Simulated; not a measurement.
# Graphene 3 layers from above and from the side

Graphene 3 layers; a = 2.465 Å in the plane. Cell and atoms were relaxed with PBE with D3(BJ) dispersion.

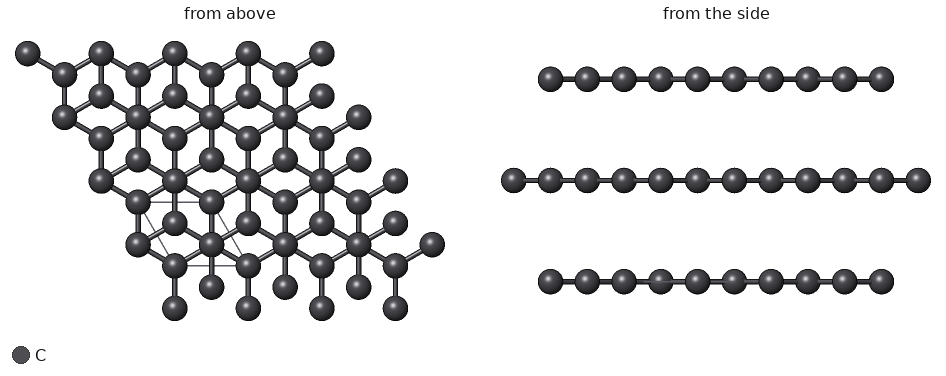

Three layers lie on one another. The gap between them, from the highest nuclei of one to the lowest of the next, measures 3.39 Å, and no bonds cross it. Atoms on its two sides lie straight above one another. Each C has three C neighbours, 1.42 Å away, in a flat triangle.

Measured cost: 18 s on 4 threads of Arm Neoverse V2, shared host (cell relaxation, PBE-D3(BJ), C, 6 atoms, k-mesh 18×18×1, cutoff 420 eV).
